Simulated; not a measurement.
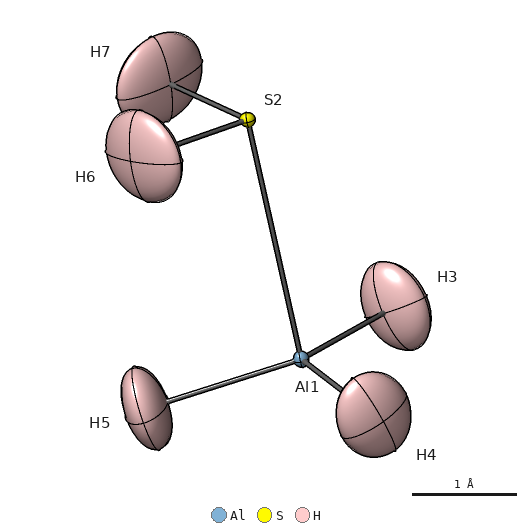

Displacement ellipsoids at the 50 % level, enlarged 1.5 times, from the internal vibrations of the free molecule (harmonic, no overall translation or rotation; no half-axis is drawn under 0.075 Å). Vibrations computed with RKS PBE0-D4/def2-TZVP. Temperature: 0 K (zero-point motion alone).

List U_eq and the three principal root-mean-square amplitudes for each kind of atom.

| atom | U_eq (Å²) | rms amplitudes (Å) |
| --- | --- | --- |
| Al1 | 0.00054 | 0.010, 0.010, 0.037 |
| S2 | 0.00041 | 0.007, 0.010, 0.033 |
| H3, H4 | 0.0248 | 0.093, 0.164, 0.197 |
| H5 | 0.0231 | 0.093, 0.163, 0.185 |
| H6, H7 | 0.0316 | 0.078, 0.199, 0.221 |

Timing: the PBE0-D4/def2-TZVP vibrational analysis behind this (7 atoms in its input) took 21 s on 4 threads of Arm Neoverse V1. The host was shared, so the time is rough. The program was a development build.
